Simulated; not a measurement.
# Mg on Ag(100): the work function

The potential energy of an electron, averaged over planes parallel to the surface, for a clean slab of Ag(100) and one with Mg on its upper face (PBE). Zero is each slab's Fermi level.

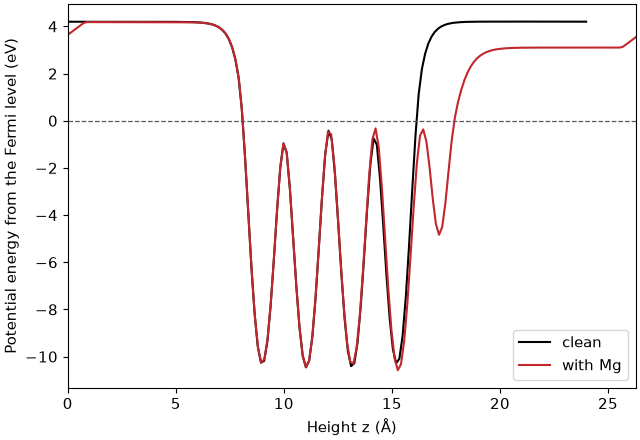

There is one Mg atom to 16.7 Å² of surface. Mg lowers the work function of the covered face from 4.20 to 3.10 eV; the bare lower face of the same slab stays at 4.18 eV. A drop means that the layer carries a dipole with its positive end outwards, of 0.10 e Å for each adsorbate. The slopes at the cell's edges are the counter-step of the dipole correction.

Unless a measurement is named, the values are calculated.

What the underlying runs cost (PBE, cutoff 420 eV), all on 4 threads of Intel Xeon Platinum 8175M at 2.50GHz (Skylake/Cascade Lake), shared host:

| run | formula | atoms | k-mesh | wall time |
| --- | --- | --- | --- | --- |
| relaxation of atoms | Ag | 4 | 10×10×1 | 27 s |
| relaxation of atoms and DOS | MgAg8 | 18 | 5×5×1 | 2.6 min |
